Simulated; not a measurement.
# Plane spacings at the Al(100) surface

A slab of four planes of Al, cut to show its Al(100) face. The atoms were relaxed with PBEsol. Deeper planes are drawn paler.

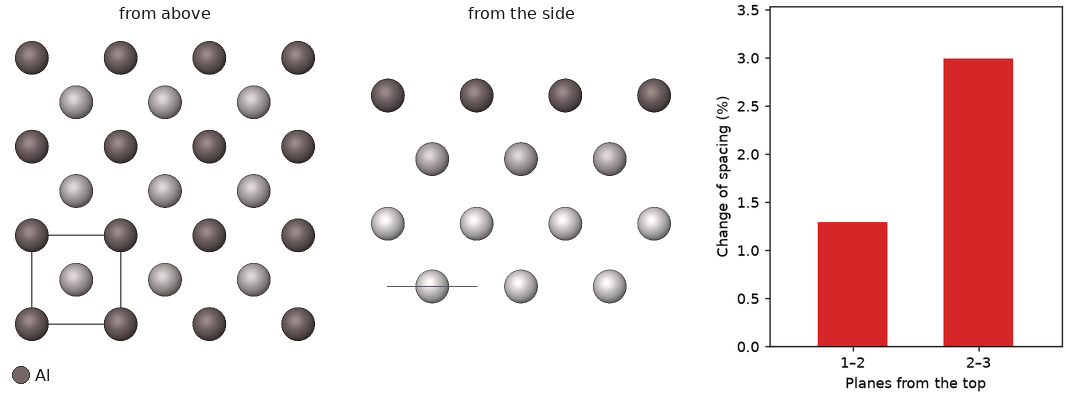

Before relaxing, all planes stood 2.025 Å apart, as in the crystal. The two lowest planes were held in place. The outermost spacing grows to 2.051 Å, by 1.3 %, and the one below it grows by 3.0 %. A surface atom has eight nearest neighbours, an atom inside the crystal twelve. The slab is thin and keeps the crystal's measured lattice constant in the plane, not the one that PBEsol would give, so the percentages describe this slab better than a thick crystal.

The run (relaxation of atoms, PBEsol, Al, 4 atoms, k-mesh 10×10×1, cutoff 420 eV) took 3.3 s on 4 threads of Intel Xeon 6975P-C (Granite Rapids), shared host.
